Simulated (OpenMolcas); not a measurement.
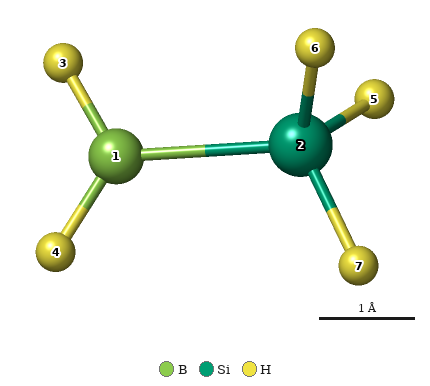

Figure 1. The structure (ball-and-stick view, seen at a tilt; atoms are numbered from 1 in the order of the input). Bond lengths as drawn: B–H 1.19 to 1.20 Å, B–Si 2.01 Å and H–Si 1.49 Å.

Excited-state calculation, with input and output: BSiH₅ (part 1 of 2)

BSiH₅, SMILES B[SiH3], computed with MC-PDFT (ftPBE)/ANO-L-VTZP (OpenMolcas 26.06).

The geometry comes from this level: PBE0-D4/def2-TZVP.

Output:
```
--- Start Module: gateway ---

                                              &GATEWAY

                       available to each process: 1.9 GB of memory, 1 thread

++    Symmetry information:
      ---------------------

                    Character Table for C1

                             E
                    a        1  x, y, xy, Rz, z, xz, Ry, yz, Rx, I
--

++    Basis set information:
      ----------------------

      Basis set label: B.ANO-L...4S3P2D1F.

      Electronic valence basis set:
      ------------------
      Associated Effective Charge   5.000000 au
      Associated Actual Charge      5.000000 au
      Nuclear Model: Point charge

      Shell  nPrim  nBasis  Cartesian Spherical Contaminant
         s      14       4        X
         p       9       3        X
         d       4       2                 X
         f       3       1                 X

      Basis set label: SI.ANO-L...5S4P2D1F.

      Electronic valence basis set:
      ------------------
      Associated Effective Charge  14.000000 au
      Associated Actual Charge     14.000000 au
      Nuclear Model: Point charge

      Shell  nPrim  nBasis  Cartesian Spherical Contaminant
         s      17       5        X
         p      12       4        X
         d       5       2                 X
         f       4       1                 X

      Basis set label: H.ANO-L...3S2P1D.

      Electronic valence basis set:
      ------------------
      Associated Effective Charge   1.000000 au
      Associated Actual Charge      1.000000 au
      Nuclear Model: Point charge

      Shell  nPrim  nBasis  Cartesian Spherical Contaminant
         s       8       3        X
         p       4       2        X
         d       3       1                 X
--

++    Molecular structure info:
      -------------------------

                    ************************************************
                    **** Cartesian Coordinates / bohr, angstrom ****
                    ************************************************

     Center  Label                x              y              z                     x              y              z
        1      B1              -0.081636      -2.246884       0.386071             -0.043200      -1.189000       0.204300
        2      SI2              0.168375       1.484002      -0.280624              0.089100       0.785300      -0.148500
        3      H3              -2.127832      -3.194771       0.548210             -1.126000      -1.690600       0.290100
        4      H4               1.712848      -3.595204       0.633814              0.906400      -1.902500       0.335400
        5      H5              -1.164071       2.066227      -2.697017             -0.616000       1.093400      -1.427200
        6      H6              -1.178433       2.866148       1.775587             -0.623600       1.516700       0.939600
        7      H7               2.786401       2.492171      -0.452589              1.474500       1.318800      -0.239500

                    ***************************************
                    *    InterNuclear Distances / bohr    *
                    ***************************************

               1 B1            2 SI2           3 H3            4 H4            5 H5            6 H6
    1 B1       0.000000
    2 SI2      3.798223        0.000000
    3 H3       2.260906        5.277352        0.000000
    4 H4       2.258211        5.387015        3.862446        0.000000
    5 H5       5.411102        2.820169        6.256071        7.170976        0.000000
    6 H6       5.410805        2.819968        6.256400        7.170231        4.543596        0.000000
    7 H7       5.602467        2.810701        7.582387        6.276059        4.563455        4.563391

               7 H7
    7 H7       0.000000

                    *******************************************
                    *    InterNuclear Distances / angstrom    *
                    *******************************************

               1 B1            2 SI2           3 H3            4 H4            5 H5            6 H6
    1 B1       0.000000
    2 SI2      2.009933        0.000000
    3 H3       1.196420        2.792654        0.000000
    4 H4       1.194994        2.850685        2.043919        0.000000
    5 H5       2.863432        1.492369        3.310570        3.794717        0.000000
    6 H6       2.863275        1.492263        3.310745        3.794323        2.404367        0.000000
    7 H7       2.964698        1.487359        4.012426        3.321148        2.414876        2.414843

               7 H7
    7 H7       0.000000

                    **************************************
                    *    Valence Bond Angles / degree    *
                    **************************************
                          Atom centers                 Phi
                      3 H3       1 B1       4 H4       117.45
                      5 H5       2 SI2      6 H6       107.33
                      5 H5       2 SI2      7 H7       108.28
                      6 H6       2 SI2      7 H7       108.28
--

            Nuclear Potential Energy             47.56444893 au

--- Stop Module: gateway /rc=_RC_ALL_IS_WELL_ ---
--- Module gateway spent 1 second ---

--- Start Module: seward ---

                                              &SEWARD

                       available to each process: 1.9 GB of memory, 1 thread

               SEWARD will generate:
                  Multipole Moment integrals up to order  2
                  Kinetic Energy integrals
                  Nuclear Attraction integrals (point charge)
                  One-Electron Hamiltonian integrals
                  Velocity integrals
                  Orbital angular momentum around (  0.0872   0.3957  -0.0862 )
                  Velocity quadrupole around (  0.0872   0.3957  -0.0862 )
                  RI decomposed two-electron repulsion integrals stored Cholesky style
                   - acCD auxiliary basis
                   - CD Threshold:   1.00E-04

                   Integrals are discarded if absolute value <: 1.00E-14
                   Integral cutoff threshold is set to       <: 1.00E-16

            Nuclear Potential Energy             47.56444893 au

      Basis set specifications :
      Symmetry species         a
      Basis functions          134

--- Stop Module: seward /rc=_RC_ALL_IS_WELL_ ---
--- Module seward spent 4 seconds ---

--- Start Module: rasscf ---

                                              &RASSCF

                       available to each process: 1.9 GB of memory, 1 thread

      Header of the ONEINT file:
      --------------------------

      OrdInt status: non-squared

      Cartesian coordinates in angstrom:
      -----------------------------------------------------
      No.  Label        X            Y            Z
      -----------------------------------------------------
       1   B1        -0.04320000  -1.18900000   0.20430000
       2   SI2        0.08910000   0.78530000  -0.14850000
       3   H3        -1.12600000  -1.69060000   0.29010000
       4   H4         0.90640000  -1.90250000   0.33540000
       5   H5        -0.61600000   1.09340000  -1.42720000
       6   H6        -0.62360000   1.51670000   0.93960000
       7   H7         1.47450000   1.31880000  -0.23950000
      -----------------------------------------------------
      Nuclear repulsion energy =   47.56444893

++    Wave function specifications:
      -----------------------------

      Number of closed shell electrons          20
      Number of electrons in active shells       4
      Max number of holes in RAS1 space          0
      Max nr of electrons in RAS3 space          0
      Number of inactive orbitals               10
      Number of active orbitals                  4
      Number of secondary orbitals             120
      Spin quantum number                      0.0
      State symmetry                             1
--

++    Orbital specifications:
      -----------------------

      Symmetry species                           1
                                                 a
      Frozen orbitals                            0
      Inactive orbitals                         10
      Active orbitals                            4
      RAS1 orbitals                              0
      RAS2 orbitals                              4
      RAS3 orbitals                              0
      Secondary orbitals                       120
      Deleted orbitals                           0
      Number of basis functions                134
--

++    CI expansion specifications:
      ----------------------------

      Number of CSFs                            20
      Number of spin combinations               21
      Number of determinants                    36
      Number of root(s) required                 3
      Root chosen for geometry opt.              3
      CI roots used                              1     2     3
      weights                                0.333 0.333 0.333
      highest root included in the CI            3
      max. size of the explicit Hamiltonian     20
--

++    Optimization specifications:
      ----------------------------

      RASSCF algorithm: LK RI/DF
      Maximum number of macro iterations       200
      Maximum number of SX iterations          100
      Threshold for RASSCF energy            1.000E-08
      Threshold for max MO rotation          1.000E-01
      Threshold for max BLB element          1.000E-04
      Level shift parameter                  5.000E-01
      Make Quasi-Newton update
--

      The MO-coefficients are taken from the file:
      step2.RasOrb
      Title: RASSCF average (pseudo-natural) orbitals

      Total molecular charge    0.00

      ************************************************************************************************************************
      *                                            Wave function control section                                             *
      ************************************************************************************************************************

                                         RASSCF iterations: Energy and convergence statistics
                                         ----------------------------------------------------

          iter iter root      energy       change     param      element    value   shift minimum  type update hh:mm:ss
 Nr of preliminary CI iterations:   1
        1   1    3    0  -316.38195525    0.00E+00   1.02E-05   11  58 1 -2.37E-06   0.31   0.00    SX    NO    0:00:01
        2   1    3    0  -316.38195525   -1.17E-10   6.26E-06   11  58 1 -9.32E-07   0.31   0.00    SX    NO    0:00:00
        3   1    3    0  -316.38195525   -3.17E-11   4.39E-06   11  58 1 -4.54E-07   0.31   0.00    SX    NO    0:00:00
        4   1    2    0  -316.38195525   -1.43E-11   3.12E-06   11  61 1 -2.66E-07   0.31   0.00    SX    NO    0:00:00
      Convergence after  4 iterations
        5   1    2    0  -316.38195525   -4.21E-12   3.12E-06   11  61 1 -1.82E-07   0.31   0.00    SX    NO    0:00:00

 =======================================================================

           Do_Rotate.txt is found in scratch directory.
           Following properties are for XMS intermediate states.

 =======================================================================

      ************************************************************************************************************************
                                                      Wave function printout:
                       occupation of active orbitals, and spin coupling of open shells (u,d: Spin up or down)
      ************************************************************************************************************************

      Note: transformation to natural orbitals
      has been made, which may change the order of the CSFs.

      printout of CI-coefficients larger than  0.05 for root  1
      energy=    -316.517314
      conf/sym  1111     Coeff  Weight
             1  2200  -0.99510 0.99023
            14  0202   0.07924 0.00628

      printout of CI-coefficients larger than  0.05 for root  2
      energy=    -316.341480
      conf/sym  1111     Coeff  Weight
             2  2ud0   0.89942 0.80896
             4  u2d0  -0.42482 0.18047
            15  uudd   0.05710 0.00326
            19  0ud2  -0.07095 0.00503

      printout of CI-coefficients larger than  0.05 for root  3
      energy=    -316.287071
      conf/sym  1111     Coeff  Weight
             2  2ud0  -0.42542 0.18099
             4  u2d0  -0.89588 0.80261
            13  02ud   0.12213 0.01491

      Natural orbitals and occupation numbers for root  1
      sym 1:   1.986279   1.996840   0.003871   0.013010

      Natural orbitals and occupation numbers for root  2
      sym 1:   1.984870   1.001150   1.000000   0.013980

      Natural orbitals and occupation numbers for root  3
      sym 1:   0.999933   1.993145   1.000000   0.006922

      ************************************************************************************************************************
      *                                                    Final results                                                     *
      ************************************************************************************************************************

++    Final optimization conditions:
      ------------------------------

      Average CI energy                            -316.38195525
      RASSCF energy for state  3                   -316.28707127
      Super-CI energy                                -0.00000000
      RASSCF energy change                           -0.00000000
      Max change in MO coefficients              -1.093E-05
      Max non-diagonal density matrix element     3.121E-06
      Maximum BLB matrix element                 -1.818E-07
      (orbital pair  11,  61 in symmetry   1)
      Norm of electronic gradient            8.855E-02
--

      Final state energy(ies):
      ------------------------

::    RASSCF root number  1 Total energy:   -316.51731403
::    RASSCF root number  2 Total energy:   -316.34148045
::    RASSCF root number  3 Total energy:   -316.28707127
      Von Neumann Entropy (Root   1) =  0.07684

      Mulliken population analysis for root number:  1
      -----------------------------------------------

++    Molecular charges:
      ------------------

      Mulliken charges per centre
      ---------------------------

                B1      SI2     H3      H4      H5      H6      H7
      Total    5.9930 13.8582  0.6319  0.6305  0.9687  0.9686  0.9491

      N-E     -0.9930  0.1418  0.3681  0.3695  0.0313  0.0314  0.0509

      Total electronic charge=   24.000000

      Total            charge=   -0.000000
--

      Expectation values of various properties for root number:  1
      -----------------------------------------------------------

++    Molecular properties:
      ---------------------

      Charge (e):
                      =   -0.0000
      Dipole Moment (debye):
      Origin of the operator (angstrom)=    0.0462    0.2094   -0.0456
                   X=  1.2005E-01               Y= -4.5783E-01               Z=  8.2536E-02           Total=  4.8045E-01
      Quadrupole Moment (debye*angstrom):
      Origin of the operator (angstrom)=    0.0462    0.2094   -0.0456
                  XX= -2.4245E+01              XY=  1.2374E-02              XZ= -1.0784E-02              YY= -2.4753E+01
                  YZ=  5.0844E-01              ZZ= -2.2003E+01
      In traceless form (debye*angstrom)
                  XX= -8.6694E-01              XY=  1.8560E-02              XZ= -1.6177E-02              YY= -1.6286E+00
                  YZ=  7.6267E-01              ZZ=  2.4955E+00
--

      LoProp population analysis for root number:  1
      -----------------------------------------------

++    LoProp analysis:
      ----------------

++    Static properties:
      ------------------

      LoProp Charges per center
```

Time and hardware: the OpenMolcas run behind this (7 atoms in its input) needed 22 s (wall time) on one thread of AMD EPYC 7R43 (Zen 3). The command was `pymolcas step3.input > step3.log`. The host was shared with other jobs.
